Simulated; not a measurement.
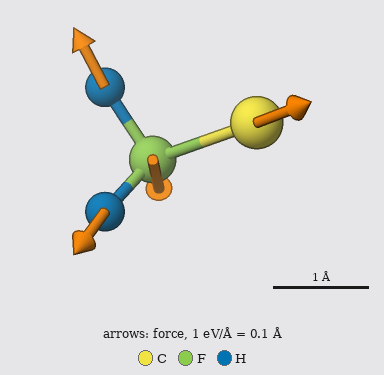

Starting geometry of CH2F (charge −1) with the computed forces as orange arrows. Style: ball-and-stick. Shown at a tilt.

Computed with an electronic-structure code, RKS PBE-D4/def2-SVPD.

Input file:
```yaml
crystal:
  periodic: [false, false, false]
  atoms:
    - {symbol: C, position_ang: [0.947994, 0.720265, 0.455982]}
    - {symbol: F, position_ang: [0.045582, -0.094376, -0.409206]}
    - {symbol: H, position_ang: [-0.756657, 0.311795, -0.269430]}
    - {symbol: H, position_ang: [-0.036825, -0.857049, 0.080323]}
basis:
  gaussian: {orbitals: def2-SVPD}
total_charge: -1
hamiltonian: {xc: pbe, dispersion: d4}
relax: {f_tol: 0.03, max_steps: 250}
```

Run as
```bash
dft run in.yaml --threads 2 --pin off --events-out ev --progress --plain --max-ram 4352MiB
```

> Is this structure relaxed? If not, where do the atoms go?

It isn't relaxed: the largest force vector, on F2, is 10.46 eV/Å. The final displacements have little in common with the starting forces (cosine between the two patterns 0.23). The energy falls by 13.646 eV in 14 geometry steps. Largest force component: 10 eV/Å at the start, 0.01 eV/Å at the end. F2 moves most after the best rigid fit: 1.00 Å. Largest moves by element: F 1.00 Å, C 0.84 Å, H 0.52 Å. Some distances before and after: F2–H3 0.910 → 2.059 Å, C1–H3 1.897 → 1.134 Å, C1–F2 1.492 → 1.535 Å. New bonds form: C1–H3 (1.90 → 1.13 Å), C1–H4 (1.90 → 1.13 Å). Bonds break: F2–H3 (0.91 → 2.06 Å), F2–H4 (0.91 → 2.06 Å).

Timing: the run behind this (4 atoms in its input) needed 15 s (wall time) on 2 threads of Arm Neoverse N1. The host was shared, and the program was a development build.
